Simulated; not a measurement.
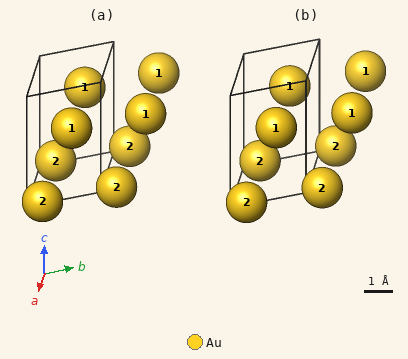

The structure of solid Au (built on the hcp type) (coarse preliminary run) before (left) and after (right) a relaxation, at one scale.

Style: spheres-only. Shown: the cell of the calculation, repeated 2 × 2 × 1 with one cell outlined, from a free direction.

The calculation used DFT PBE, scalar-relativistic, plane waves, PAW. Settings: plane-wave cutoff 600 eV; k-point mesh 8 × 8 × 4; occupations gaussian; smearing width 0.05 eV; no spin polarisation; cell and atoms relaxed; force threshold 0.03 eV/Å; at most 60 steps.

What changed between the two?

After 2 accepted moves (4 points after the start) the energy has fallen by 32.1 meV per atom. All forces vanish by symmetry, so only the cell relaxes. The pressure goes from 9.87 to −0.11 GPa. The line search rejected the trial step at point 1 of the run. At 1 point the geometry stayed and the basis and grid were re-selected for the new cell (energy shift of less than 0.05 meV per atom at most each time). No atom moves by more than 0.005 Å relative to the cell. Cell: a = b 2.885 → 2.950 Å (+2.3 %), c 4.712 → 4.800 Å (+1.9 %). Volume +6.6 %. Near-neighbour distances that change, for instance: Au1–Au1 2.885 → 2.950 Å, Au1–Au2 2.885 → 2.943 Å. The space group stays P6_3/mmc (No. 194).

Cost: the PBE cell relaxation behind this (2 atoms in its input) took 4.1 s on 4 threads (processor not recorded). The program was a development build.
